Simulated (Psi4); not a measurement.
Al2H2O4: interaction calculation (part 1 of 2)

The run: interaction calculation of Al2H2O4. Method and program: TPSS/cc-pVDZ, RKS, dispersion D2 (Psi4 1.11).

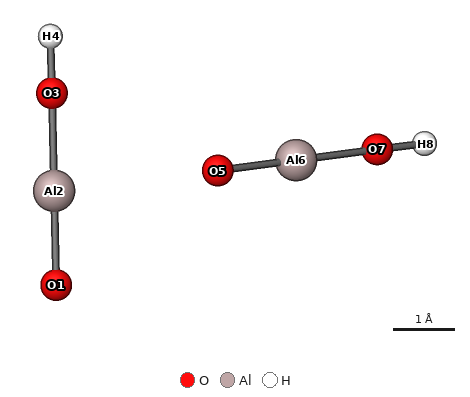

Figure 1. The structure (ball-and-stick view, seen on its broad side; atoms are numbered from 1 in the order of the input). Sticks mark near contacts.

Results in brief:

```json
{"quantity": "outcome", "value": "converged"}
{"quantity": "basis functions", "value": "102"}
{"quantity": "hardware", "value": "1 thread of Intel Xeon (Granite Rapids), 64 GiB of memory available, shared host"}
{"quantity": "wall time", "value": "29 s"}
{"quantity": "peak memory", "value": "1.2 GiB"}
```

The input (input.in):
```
memory 1600 mb

molecule m {
  0 1
  O     -1.605830    -1.403740    -0.651200
  Al    -0.474020    -0.415070    -0.191330
  O      0.698750     0.609040     0.285100
  H      1.381100     1.209770     0.557430
  --
  0 1
  O     -0.264230    -1.424650     2.643210
  Al     0.715930    -2.583550     3.050870
  O      1.731370    -3.784160     3.473480
  H      2.319270    -4.488340     3.716660
  symmetry c1
  no_reorient
  no_com
}

set {
  basis     cc-pVDZ
  reference rks
}

e, wfn = energy('tpss-d2', bsse_type='cp', return_wfn=True)
```

Command:
```bash
psi4 -n 1 input.in input.out
```

Output:
```
Psi4 1.11 release

  //>>>>>>>>>>>>>>>>>>>>>>>>>>>>>>>>>>>//
  //   ManyBody Setup: N-Body Levels 2 //
  //<<<<<<<<<<<<<<<<<<<<<<<<<<<<<<<<<<<//

    Model chemistry "(auto)" (§A):          3
        Number of 1-body computations:      2 (nocp: 0, cp: 2, vmfc_compute: 0)
        Number of 2-body computations:      1 (nocp: 0, cp: 1, vmfc_compute: 0)

    -----------------------------------------------------------------------
                               Psi4 1.11 release

    h
    h
    h

    -----------------------------------------------------------------------

    Memory:     1.5 GiB
    Threads:    1
                ecpint, einsums, f̶o̶r̶t̶e̶, gauxc, gcp, g̶d̶m̶a̶, geometric, g̶p̶u̶_̶d̶f̶c̶c̶,
                i̶n̶t̶e̶g̶r̶a̶t̶o̶r̶x̶x̶, i̶p̶i̶, libefp, m̶d̶i̶, m̶p̶2̶d̶, m̶r̶c̶c̶, ooo,
                o̶p̶e̶n̶f̶e̶r̶m̶i̶o̶n̶p̶s̶i̶4̶, pcmsolver, p̶s̶i̶4̶f̶o̶c̶k̶c̶i̶, p̶s̶i̶x̶a̶s̶,
                p̶y̶e̶i̶n̶s̶u̶m̶s̶, r̶e̶s̶p̶, s̶i̶m̶i̶n̶t̶, s̶n̶s̶m̶p̶2̶,
                v̶2̶r̶d̶m̶_̶c̶a̶s̶s̶c̶f̶

   => Loading Basis Set <=

    Name: CC-PVDZ
    Role: ORBITAL
    Keyword: BASIS

   => TPSS-D2: Empirical Dispersion <=

        s6 =       1.000000
    alpha6 =      20.000000
       sr6 =       1.100000

         ---------------------------------------------------------
                                   SCF
                              RKS Reference
                        1 Threads,   1525 MiB Core
         ---------------------------------------------------------

  ==> Geometry <==

    Molecular point group: c1
    Full point group: C1

    Geometry (in Bohr), charge = 0, multiplicity = 1:

       Center              X                  Y                   Z               Mass
    ------------   -----------------  -----------------  -----------------  -----------------
      Gh(O)          -3.034578904044    -2.652684151350    -1.230589652898    15.994914619570
      Gh(AL)         -0.895767977990    -0.784368622894    -0.361561299584    26.981538530000
      Gh(O)           1.320446130164     1.150918799449     0.538760918368    15.994914619570
      Gh(H)           2.609900751870     2.286133974795     1.053390034114     1.007825032230
         O           -0.499322334130    -2.692198324633     4.994942992071    15.994914619570
         AL           1.352911624999    -4.882201931427     5.765308744376    26.981538530000
         O            3.271815121834    -7.151026014912     6.563925902255    15.994914619570
         H            4.382785110991    -8.481733357937     7.023469501444     1.007825032230

  Running in c1 symmetry.

  Rotational constants: A =      0.11820  B =      0.01534  C =      0.01431 [cm^-1]
  Rotational constants: A =   3543.67695  B =    459.84577  C =    428.87445 [MHz]
  Nuclear repulsion =   87.552279835734879

  Charge       = 0
  Multiplicity = 1
  Electrons    = 30
  Nalpha       = 15
  Nbeta        = 15

  ==> Algorithm <==

  SCF Algorithm Type is DF.
  DIIS enabled.
  MOM disabled.
  Fractional occupation disabled.
  Guess Type is SAD.
  Energy threshold   = 1.00e-06
  Density threshold  = 1.00e-06
  Integral threshold = 1.00e-12

  ==> Primary Basis <==

  Basis Set: CC-PVDZ
    Blend: CC-PVDZ
    Number of shells: 46
    Number of basis functions: 102
    Number of Cartesian functions: 108
    Spherical Harmonics?: true
    Max angular momentum: 2

  ==> DFT Potential <==

   => LibXC <=

    Version 7.1.2

   => Composite Functional: TPSS-D2 <=

    TPSS Meta-GGA XC Functional

    Deriv               =              1
    GGA                 =           TRUE
    Meta                =           TRUE

    Exchange Hybrid     =          FALSE
    MP2 Hybrid          =          FALSE

   => Exchange Functionals <=

    1.0000   XC_MGGA_X_TPSS

   => Correlation Functionals <=

    1.0000   XC_MGGA_C_TPSS

   => LibXC Density Thresholds  <==

    XC_MGGA_C_TPSS:  1.00E-15
    XC_MGGA_X_TPSS:  1.00E-15

   => Molecular Quadrature <=

    Radial Scheme          =       TREUTLER
    Pruning Scheme         =           NONE
    Nuclear Scheme         =       TREUTLER

    Blocking Scheme        =         OCTREE
    BS radius alpha        =              1
    Pruning alpha          =              1
    Radial Points          =             75
    Spherical Points       =            302
    Total Points           =         173694
    Total Blocks           =           1395
    Max Points             =            256
    Max Functions          =            101
    Weights Tolerance      =       1.00E-15

   => Loading Basis Set <=

    Name: (CC-PVDZ AUX)
    Role: JKFIT
    Keyword: DF_BASIS_SCF

  ==> Integral Setup <==

  DFHelper Memory: AOs need 0.044 GiB; user supplied 0.287 GiB.
  SCF_SUBTYPE=INCORE selected. In-core MEM_DF algorithm will be used.
  Using in-core AOs.

  ==> MemDFJK: Density-Fitted J/K Matrices <==

    J tasked:                   Yes
    K tasked:                    No
    wK tasked:                   No
    Memory [MiB]:               293
    Algorithm:                 Core
    Schwarz Cutoff:           1E-12
    Mask sparsity (%):       6.9973
    Fitting Condition:        1E-10

   => Auxiliary Basis Set <=

  Basis Set: (CC-PVDZ AUX)
    Blend: CC-PVDZ-JKFIT
    Number of shells: 186
    Number of basis functions: 550
    Number of Cartesian functions: 634
    Spherical Harmonics?: true
    Max angular momentum: 3

  Cached 100.0% of DFT collocation blocks in 0.831 [GiB].

  Minimum eigenvalue in the overlap matrix is 1.0671013455E-02.
  Reciprocal condition number of the overlap matrix is 2.8655381065E-03.
    Using symmetric orthogonalization.

  ==> Pre-Iterations <==

  SCF Guess: Superposition of Atomic Densities via on-the-fly atomic UHF (no occupation information).

   -------------------------
    Irrep   Nso     Nmo
   -------------------------
     A        102     102
   -------------------------
    Total     102     102
   -------------------------

  ==> Iterations <==

                           Total Energy        Delta E     RMS |[F,P]|

   @DF-RKS iter SAD:  -392.89622941269914   -3.92896e+02   0.00000e+00
   @DF-RKS iter   1:  -392.90459754278112   -8.36813e-03   1.20756e-02 DIIS/ADIIS
   @DF-RKS iter   2:  -387.24191174117465    5.66269e+00   2.47313e-02 DIIS/ADIIS
   @DF-RKS iter   3:  -392.98044636365699   -5.73853e+00   1.05916e-02 DIIS/ADIIS
   @DF-RKS iter   4:  -393.49710227347066   -5.16656e-01   2.58325e-03 DIIS/ADIIS
   @DF-RKS iter   5:  -393.53323706721380   -3.61348e-02   6.82220e-04 DIIS/ADIIS
   @DF-RKS iter   6:  -393.53562787185314   -2.39080e-03   1.78825e-04 DIIS/ADIIS
   @DF-RKS iter   7:  -393.53578195540950   -1.54084e-04   8.79806e-05 DIIS
   @DF-RKS iter   8:  -393.53581171167349   -2.97563e-05   3.61133e-05 DIIS
   @DF-RKS iter   9:  -393.53581833386954   -6.62220e-06   3.64382e-06 DIIS
   @DF-RKS iter  10:  -393.53581838217031   -4.83008e-08   1.66431e-06 DIIS
   @DF-RKS iter  11:  -393.53581839565021   -1.34799e-08   6.10453e-08 DIIS
  Energy and wave function converged.

  ==> Post-Iterations <==

   Electrons on quadrature grid:
      Ntotal   =   30.0000305959 ; deviation = 3.060e-05

    Orbital Energies [Eh]
    ---------------------

    Doubly Occupied:

       1A    -55.666544     2A    -18.928158     3A    -18.839861
       4A     -4.018859     5A     -2.588787     6A     -2.588770
       7A     -2.586046     8A     -0.953455     9A     -0.802803
      10A     -0.532890    11A     -0.323853    12A     -0.323719
      13A     -0.269991    14A     -0.225820    15A     -0.225452

    Virtual:

      16A     -0.098206    17A     -0.005427    18A     -0.004530
      19A      0.041820    20A      0.075468    21A      0.120286
      22A      0.121592    23A      0.137750    24A      0.159083
      25A      0.208434    26A      0.215111    27A      0.232458
      28A      0.248031    29A      0.258801    30A      0.275130
      31A      0.400771    32A      0.404643    33A      0.463597
      34A      0.477091    35A      0.540608    36A      0.561521
      37A      0.604264    38A      0.609976    39A      0.618097
      40A      0.640760    41A      0.659450    42A      0.677793
      43A      0.727346    44A      0.765412    45A      0.805662
      46A      0.841243    47A      0.841873    48A      0.933999
      49A      0.937493    50A      1.018396    51A      1.028841
      52A      1.051416    53A      1.122855    54A      1.128373
      55A      1.224198    56A      1.293325    57A      1.304819
      58A      1.411755    59A      1.437862    60A      1.453408
      61A      1.880219    62A      1.970088    63A      2.056805
      64A      2.132248    65A      2.135714    66A      2.249692
      67A      2.521847    68A      2.522363    69A      2.635584
      70A      2.640361    71A      2.691685    72A      2.718619
      73A      2.723292    74A      2.848463    75A      2.851838
      76A      2.963501    77A      3.204790    78A      3.568692
      79A      3.595477    80A      3.886902    81A      4.141027
      82A      4.141227    83A      4.168906    84A      4.171631
      85A      4.280838    86A      4.283507    87A      4.526044
      88A      4.529228    89A      4.566426    90A      5.078859
      91A      5.400474    92A      5.420531    93A      5.452564
      94A      5.457214    95A      5.577158    96A      6.920321
      97A     10.833517    98A     10.856138    99A     11.279372
     100A     33.424844   101A     33.503179   102A     88.517643

    Final Occupation by Irrep:
              A
    DOCC [    15 ]
    NA   [    15 ]
    NB   [    15 ]

  @DF-RKS Final Energy:  -393.53581839565021

   => Energetics <=

    Nuclear Repulsion Energy =             87.5522798357348790
    One-Electron Energy =                -719.6253544327159943
    Two-Electron Energy =                 274.8671250287737848
    DFT Exchange-Correlation Energy =     -36.3289769493929242
    Empirical Dispersion Energy =          -0.0008918780499471
    VV10 Nonlocal Energy =                  0.0000000000000000
    Total Energy =                       -393.5358183956502103

Computation Completed

Properties will be evaluated at   0.000000,   0.000000,   0.000000 [a0]

Properties computed using the SCF density matrix

 Multipole Moments:

 ------------------------------------------------------------------------------------
     Multipole            Electronic (a.u.)      Nuclear  (a.u.)        Total (a.u.)
 ------------------------------------------------------------------------------------

 L = 1.  Multiply by 2.5417464519 to convert [e a0] to [Debye]
 Dipole X            :        -42.8394110           44.1505785            1.3111676
 Dipole Y            :        149.1243455         -150.6961532           -1.5718077
 Dipole Z            :       -173.8447815          174.4434343            0.5986528
 Magnitude           :                                                    2.1326334

 ------------------------------------------------------------------------------------

	total time  =          9 seconds =       0.15 minutes

    Psi4 run time: 0:00:08.96

    -----------------------------------------------------------------------
                               Psi4 1.11 release
```
